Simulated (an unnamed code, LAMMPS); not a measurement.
# A frame of liquid Al2O3 from 2400 K, run at 300 K (105 atoms): a short ab initio trajectory, part 2 of 3

How do the atoms of a frame of liquid Al2O3 from 2400 K, run at 300 K (105 atoms) move, and what local order do they keep?

unnamed code; Kohn-Sham DFT, PBE, PAW (set soft_2), plane waves.

The cell: 42 Al and 63 O. The network of bonds at the start is that of the classical potential that made the cell. The cell was made at 2400 K but the dynamics is set to 300 K: the trajectory isn't one at 2400 K. Sampling is at Γ alone, for a cell whose shortest periodic width is 11 Å.

So far. Step 3 (Single point at the start): Neighbours are counted within 2.49 Å (O-Al).

**4. Dynamics started at 300 K**

A Langevin thermostat couples each atom to a heat bath, at the price of damped dynamics. The time step is 1.0 fs.

input.yaml reads:

```yaml
crystal:
  lattice:
    - [10.6756, 0.0, 0.0]
    - [0.0, 10.6756, 0.0]
    - [0.0, 0.0, 10.6756]
  atoms:
    [... the 105 atom lines of step 3 ...]
kpoints:
  mp_grid: { grid: [1, 1, 1] }
hamiltonian:
  xc: pbe
scf:
  occupations: { method: fermi_dirac, width: 0.207 }
output:
  forces: true
md:
  timestep: 1.0
  n_steps: 270
  ensemble: nvt_langevin
  temperature: 300
  initial_velocities: maxwell_boltzmann
  seed: 6856
```

The run is started by

```bash
$ dft run input.yaml --threads 4 --pin off --max-ram 8192MiB --backend cpu --events-out ev --progress --plain --runs-dir out
```

Numbers of over 12 decimals in the logs are rounded to 6 here.

The log of the run:

```text
Warning: md: disabling space-group detection — thermal motion breaks the input geometry's symmetry, so no spatial operation reduces the k-mesh or symmetrises the density; time reversal is kept, so that k and −k are solved as one point where they differ and the mesh holds both, and exact exchange and, on two spinor components, a DFT+U term hold to it where the run has them: [...]
[...]
Crystal: 105 atoms, lattice volume = 1216.681 Å³
Basis set: ecut = 420 eV, 23847 PW (Γ), exchange–correlation on 144×144×144 points (8 copies of the dense FFT grid, shifted against one another)
Bands: 372, of which v1, the nominal top of the filled ones, is band 252 counted from 1 (251 counted from 0)
Symmetry: 1 space group operations
k-points: 1
[...]
SCF iter   1: F=—  HF=-58415.277073 eV  |F-HF|=—  |Δ(HF+E_count)|=         —  Δρ=3.46e-3  dr2=1.69e-1  ethr=1.77e-3  ⟨swp⟩=5.0  Hψ=1584  notcnv=0  defer=51
[...]
SCF iter  10: F=-58415.264829 eV  HF=-58415.264829 eV  |F-HF|=5.49e-8  |Δ(HF+E_count)|=   4.75e-7  Δρ=2.32e-6  dr2=7.39e-8  ethr=1.98e-11  ⟨swp⟩=3.0  Hψ=1127  notcnv=0
SCF 1 converged in 10 iterations: F = -58415.264829 eV  dr2 = 7.39e-8
[...]
md step     0: t =     0.00 fs  T =   297.1 K  F+E_penalty+E_count = -58415.26482867 eV  E_kin = 4.032912 eV  (10 SCF iters)
[...]
md step     1: t =     1.00 fs  T =   330.6 K  F+E_penalty+E_count = -58415.62058206 eV  E_kin = 4.487023 eV  (9 SCF iters)
[...]
md step     2: t =     2.00 fs  T =   428.3 K  F+E_penalty+E_count = -58416.92830186 eV  E_kin = 5.813375 eV  (9 SCF iters)
md step     3: t =     3.00 fs  T =   568.9 K  F+E_penalty+E_count = -58418.99216672 eV  E_kin = 7.721102 eV  (9 SCF iters)
md step     4: t =     4.00 fs  T =   741.1 K  F+E_penalty+E_count = -58421.52268417 eV  E_kin = 10.057874 eV  (9 SCF iters)
md step     5: t =     5.00 fs  T =   927.3 K  F+E_penalty+E_count = -58424.20968805 eV  E_kin = 12.586088 eV  (6 SCF iters)
md step     6: t =     6.00 fs  T =  1098.9 K  F+E_penalty+E_count = -58426.81009514 eV  E_kin = 14.915127 eV  (6 SCF iters)
md step     7: t =     7.00 fs  T =  1254.1 K  F+E_penalty+E_count = -58429.14129440 eV  E_kin = 17.021154 eV  (6 SCF iters)
md step     8: t =     8.00 fs  T =  1383.3 K  F+E_penalty+E_count = -58431.09673080 eV  E_kin = 18.774246 eV  (6 SCF iters)
md step     9: t =     9.00 fs  T =  1481.0 K  F+E_penalty+E_count = -58432.63299404 eV  E_kin = 20.100148 eV  (6 SCF iters)
md step    10: t =    10.00 fs  T =  1537.9 K  F+E_penalty+E_count = -58433.74748810 eV  E_kin = 20.872937 eV  (9 SCF iters)
md step    11: t =    11.00 fs  T =  1562.8 K  F+E_penalty+E_count = -58434.47790756 eV  E_kin = 21.211005 eV  (6 SCF iters)
md step    12: t =    12.00 fs  T =  1550.6 K  F+E_penalty+E_count = -58434.87873568 eV  E_kin = 21.045382 eV  (6 SCF iters)
md step    13: t =    13.00 fs  T =  1553.7 K  F+E_penalty+E_count = -58435.03941915 eV  E_kin = 21.087413 eV  (6 SCF iters)
md step    14: t =    14.00 fs  T =  1526.0 K  F+E_penalty+E_count = -58435.03593532 eV  E_kin = 20.711507 eV  (6 SCF iters)
md step    15: t =    15.00 fs  T =  1493.0 K  F+E_penalty+E_count = -58434.92008553 eV  E_kin = 20.264018 eV  (6 SCF iters)
md step    16: t =    16.00 fs  T =  1442.6 K  F+E_penalty+E_count = -58434.76350544 eV  E_kin = 19.579191 eV  (6 SCF iters)
md step    17: t =    17.00 fs  T =  1398.9 K  F+E_penalty+E_count = -58434.63632030 eV  E_kin = 18.986477 eV  (6 SCF iters)
md step    18: t =    18.00 fs  T =  1374.0 K  F+E_penalty+E_count = -58434.59917713 eV  E_kin = 18.648585 eV  (6 SCF iters)
md step    19: t =    19.00 fs  T =  1366.0 K  F+E_penalty+E_count = -58434.69254260 eV  E_kin = 18.539524 eV  (6 SCF iters)
md step    20: t =    20.00 fs  T =  1355.6 K  F+E_penalty+E_count = -58434.91962192 eV  E_kin = 18.398924 eV  (8 SCF iters)
md step    21: t =    21.00 fs  T =  1368.2 K  F+E_penalty+E_count = -58435.27331867 eV  E_kin = 18.569458 eV  (6 SCF iters)
md step    22: t =    22.00 fs  T =  1402.0 K  F+E_penalty+E_count = -58435.74814750 eV  E_kin = 19.028869 eV  (6 SCF iters)
md step    23: t =    23.00 fs  T =  1421.0 K  F+E_penalty+E_count = -58436.30966488 eV  E_kin = 19.285693 eV  (6 SCF iters)
[...]
md step   263: t =   263.00 fs  T =   508.0 K  F+E_penalty+E_count = -58456.13300413 eV  E_kin = 6.894564 eV  (6 SCF iters)
md step   264: t =   264.00 fs  T =   511.5 K  F+E_penalty+E_count = -58456.20771584 eV  E_kin = 6.942396 eV  (6 SCF iters)
md step   265: t =   265.00 fs  T =   500.1 K  F+E_penalty+E_count = -58456.27107208 eV  E_kin = 6.788006 eV  (6 SCF iters)
md step   266: t =   266.00 fs  T =   503.0 K  F+E_penalty+E_count = -58456.32855193 eV  E_kin = 6.826902 eV  (6 SCF iters)
md step   267: t =   267.00 fs  T =   494.3 K  F+E_penalty+E_count = -58456.37387532 eV  E_kin = 6.708956 eV  (6 SCF iters)
md step   268: t =   268.00 fs  T =   494.6 K  F+E_penalty+E_count = -58456.40006165 eV  E_kin = 6.712662 eV  (5 SCF iters)
md step   269: t =   269.00 fs  T =   504.2 K  F+E_penalty+E_count = -58456.41022162 eV  E_kin = 6.843787 eV  (6 SCF iters)
[...]
md step   270: t =   270.00 fs  T =   500.4 K  F+E_penalty+E_count = -58456.40523356 eV  E_kin = 6.791604 eV  (8 SCF iters)
SCF converged after 8 iterations
Free energy (F): -58456.405234 eV
[...]
Internal energy: -58456.395611 eV  (E = F + TS)
E sigma→0 (E₀):  -58456.400422 eV
Entropy (-TS):   -0.009623 eV (-0.092 meV/atom)
Fermi energy:    6.374571 eV
[...]
--- Forces (eV/Å), atoms counted from 1 ---
  atom   1  Al     0.09954389    -0.52881259    -0.07797563
  atom   2  Al     0.43379323     0.17990348     0.37557950
  atom   3  Al     0.47517702     0.18445028     0.93096554
  atom   4  Al     0.88974919     1.05811871     1.24917350
  atom   5  Al    -0.75675676    -1.06060802    -0.83727872
  atom   6  Al    -2.58273135     0.36180751     0.81920274
  atom   7  Al    -0.24160760     0.97609487    -0.48719936
  atom   8  Al     0.84873427     1.09026582    -0.13434228
  atom   9  Al     0.23107516     0.86802481     0.00216013
  atom  10  Al    -0.60192707    -0.14878982    -0.71178121
  atom  11  Al    -1.04607575    -0.07125798    -0.80643968
  atom  12  Al     0.95781934    -0.34359464    -1.26655748
  atom  13  Al    -0.73802570    -0.14763276     0.48877782
  atom  14  Al    -1.65918384     0.53838409    -1.19516538
[...]
atom 104  O     -1.27842247     0.02247475    -0.54226746
  atom 105  O      0.80814058    -0.57053272     0.04756157
  max |Σ_I F_I| component: 1.44e-4 eV/Å
--- MD trajectory: 270 steps, t = 0.0 → 270.0 fs ---
  final state: T = 500.4 K   F+E_penalty+E_count = -58456.40523356 eV   E_kin = 6.791604 eV
```

The job ended after 43 min (4 threads of Arm Neoverse V2, shared host; peak memory 1.6 GiB; 2.7 h of CPU time).

The program notes that it switched symmetry off.

Rows from the run:

```
time (fs)  T (K)  potential (meV/atom)
      0.0    297                   0.0
     18.0   1374                -184.1
     36.0   1324                -231.2
     54.0   1102                -241.3
     72.0   1122                -268.4
     90.0   1074                -293.2
    108.0    910                -313.3
    126.0    801                -321.1
    144.0    710                -326.0
    162.0    622                -331.5
    180.0    725                -359.1
    198.0    611                -357.0
    216.0    553                -362.4
    234.0    568                -372.3
    252.0    567                -387.4
    270.0    500                -391.8
```

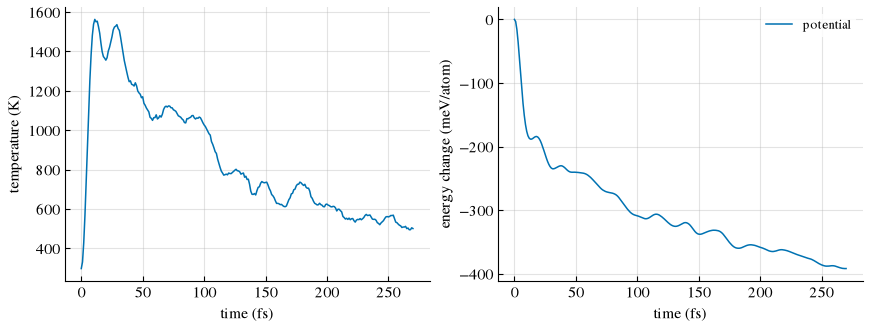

Temperature and energies against time.

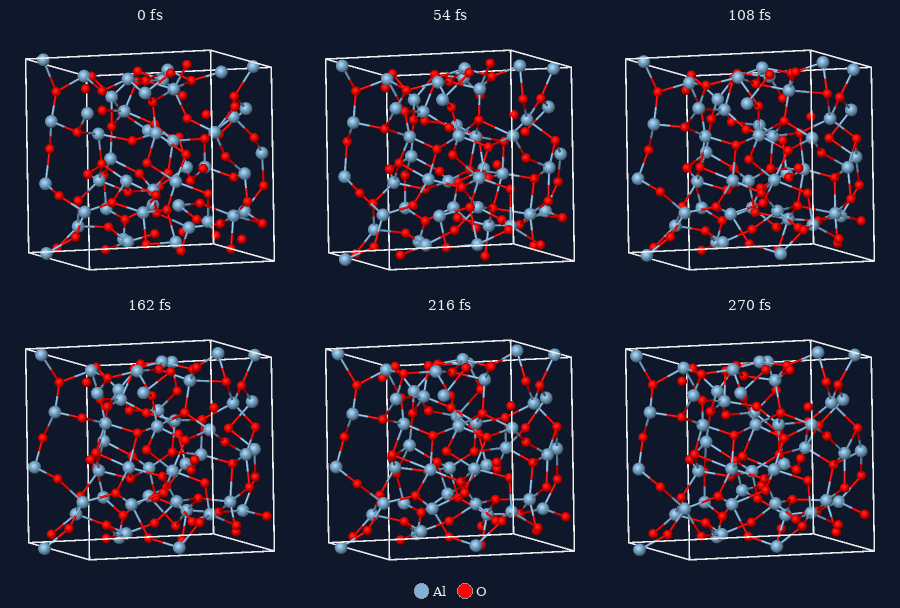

6 frames of the run. Bonds to atoms that aren't drawn are left out.

Mean square displacement from the first frame to the last: Al 0.31 Å², O 0.26 Å².

Mean square displacement against time lag:

```
time lag (fs)  Al (Å²)  O (Å²)
          1.0   8.1e-5  1.3e-4
         17.0   0.0197  0.0302
         28.0   0.0415  0.0594
         45.0   0.0693  0.0914
         62.0   0.0920   0.115
         73.0    0.106   0.127
         90.0    0.128   0.146
        107.0    0.147   0.163
        118.0    0.157   0.172
        135.0    0.168   0.184
```

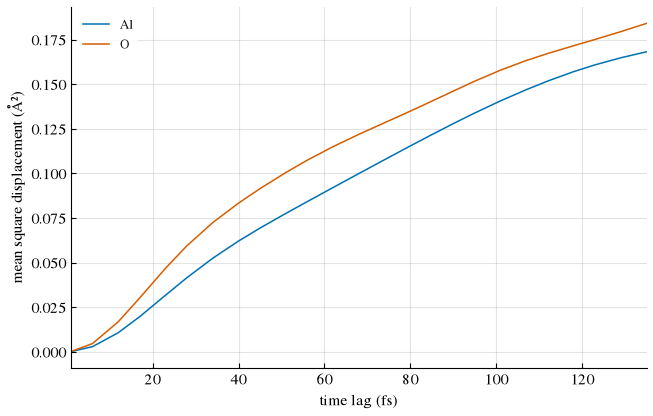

Mean square displacement against time lag.

Over the second half of 270 fs the temperature averages 612 K, falling from about 680 to 531 K (means over the first and last quarter of that half). From first frame to last Al has the largest mean square displacement, 0.31 Å² at the end; the farthest move is 1.05 Å. The mean temperature of 612 K lies well off the 300 K of the input, so the thermostat hasn't yet brought the run to equilibrium. The count of bonds goes from 184 in the first frame to 189 in the last, by one set of cutoffs: 12 pairs passed out of them and 17 came within. The run spans 0.27 ps, too short for its means to be equilibrium values.

**5. Distances and neighbours late in the run**

The g(r) is a mean over the second half; what follows it is taken at the last frame.

Bonds before and after, by the cutoffs listed below:

```
pair  bonds before  bonds after  mean before (Å)  mean after (Å)  spread before (Å)  spread after (Å)
O-Al           184          189            1.884           1.868              0.217             0.140
```

Density 2.92 g/cm³, 11.59 Å³ an atom.

Mean of 14 frames. g(r), total and by pair (bins of 0.2 Å):

```
r (Å)  total   O-O  O-Al  Al-Al
 1.60   0.28  0.00  0.58   0.00
 1.80   3.30  0.00  6.87   0.00
 2.00   0.98  0.00  2.04   0.00
 2.20   0.19  0.04  0.36   0.00
 2.40   0.30  0.60  0.16   0.02
 2.60   0.74  1.67  0.16   0.40
 2.80   1.29  2.64  0.26   1.31
 3.00   1.38  2.38  0.41   2.10
 3.20   1.25  1.38  0.64   2.83
 3.40   0.99  0.74  0.87   1.90
 3.60   0.85  0.55  1.11   0.75
 3.80   0.84  0.55  1.18   0.51
 4.00   0.92  0.57  1.33   0.52
 4.20   1.04  0.57  1.56   0.56
 4.40   1.07  0.72  1.49   0.61
 4.60   1.03  0.95  1.17   0.77
 4.80   1.06  1.16  1.01   0.97
 5.00   0.97  1.29  0.70   1.04
 5.20   0.99  1.33  0.65   1.27
```

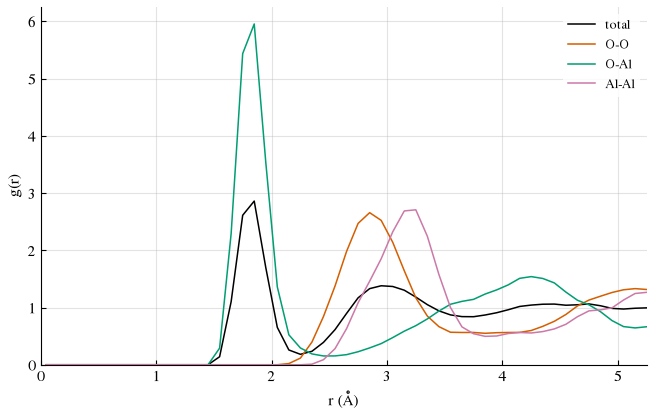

Pair distribution functions, lightly smoothed.

Bonds by pair of elements; cutoffs follow the first minimum of g(r), held within bounds set by covalent radii, and pairs that aren't listed don't count as bonded:

```
pair A-B  cutoff (Å)  bonds  mean length (Å)  spread (Å)  shortest (Å)  B about A  A about B
    O-Al        2.48    189             1.87        0.14          1.66          3        4.5
```

How many atoms have how many bonded neighbours:

```
element  mean  2   3   4   5  6
     Al   4.5  0   0  24  15  3
      O     3  5  53   5   0  0
```

Bond angles (no mean is given where the spread exceeds 20°):

```
  angle  count  mean (°)  spread (°)
 O-Al-O    339         -           -
Al-O-Al    194       116        16.9
```

Oxygen atoms by the number of network formers (Si, P, Ge, B, Al, As, Ga) bound to them:

```
network formers bound to O  O atoms  per cent
                         0        0         0
                         1        0         0
                         2        5       7.9
                         3       53      84.1
                         4        5       7.9
```

Network units: each former by its oxygen neighbours and how many of them bridge to another former:

```
former  O neighbours  bridging O  atoms
    Al             4           4     24
    Al             5           5     15
    Al             6           6      3
```

Bond length by coordination (bonds to H left out):

```
element  coordination  atoms  mean bond length (Å)
     Al             4     24                  1.80
     Al             5     15                  1.91
     Al             6      3                  2.05
      O             2      5                  1.74
      O             3     53                  1.86
      O             4      5                  2.00
```

Rings of the network by King's shortest-path rule, up to 12 atoms, one path for each pair of neighbours; H, halogens, alkali and alkaline-earth atoms are left out, and the last column divides by all other atoms, bonded or not:

```
ring size (atoms)  rings  per network atom
                4     28             0.267
                6     57             0.543
                8    100             0.952
               10     26             0.248
```

For some of the pairs, g(r) has its first main peak near 2.8 Å (O-O), 1.8 Å (O-Al) and 3.2 Å (Al-Al). With the cutoffs above, 57 % of Al atoms have 4 and 84 % of O atoms have 3 bonded neighbours. 8 % of the oxygens bridge two formers (Al) and 0 % are non-bridging; 84 % join three; 8 % join four. The commonest Al unit has 4 oxygens, 4 of them shared with other formers (24 of 42 atoms). Bonds at O atoms with 2 neighbours average 1.74 Å, against 2.00 Å at those with 4. Rings of 8 atoms are the most common (47 % of those counted); sizes run from 4 to 10.

(Continued in part 3 of 3.)

[Logs are printed without paths, hosts, clocks, repeated set-up lines and the standing remarks that a program may print on its own settings, such as how far it seeks lower states.]

[Hosts, paths, dates, database ids (printed as entryN), source tags and the programs' standing remarks are cut or masked in the printed files.]
